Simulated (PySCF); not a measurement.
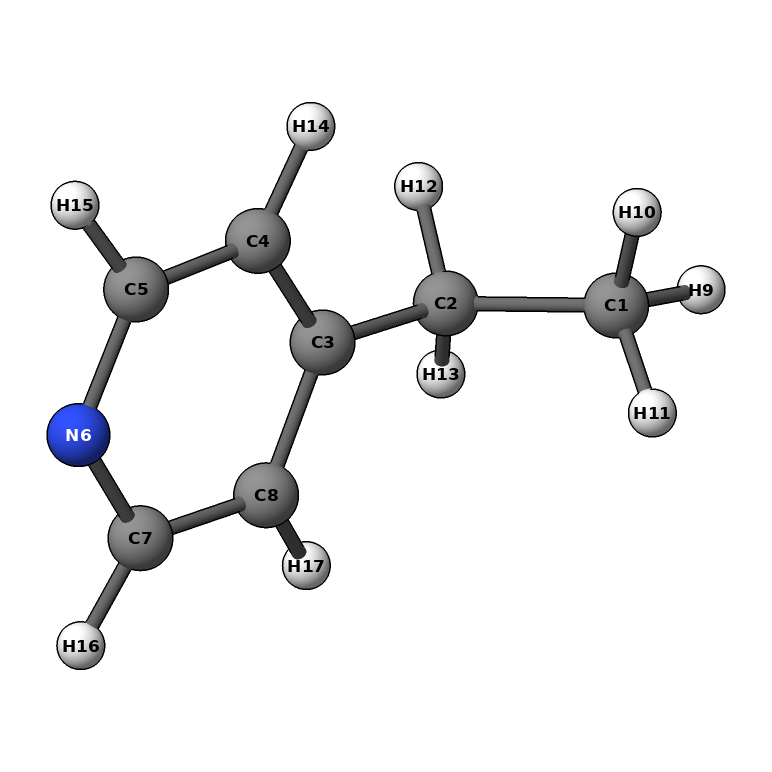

The questions are on isotropic NMR shieldings of the H atoms. Geometry: a frame of a GFN2-xTB molecular-dynamics simulation, not a minimum. Method: GIAO PBE0/pcSseg-1 NMR shielding, non-relativistic, gas phase (PySCF 2.14.0).

Give the isotropic NMR shieldings of the H atoms atom by atom.

```tsv
atom	σ (ppm)
H9	30.21
H10	29.64
H11	30.53
H12	29.23
H13	30.87
H14	24.55
H15	22.97
H16	22.77
H17	24.12
```

The PBE0/pcSseg-1 NMR shielding run behind this (17 atoms in its input) took 23 s (wall time) on one thread (processor not recorded).
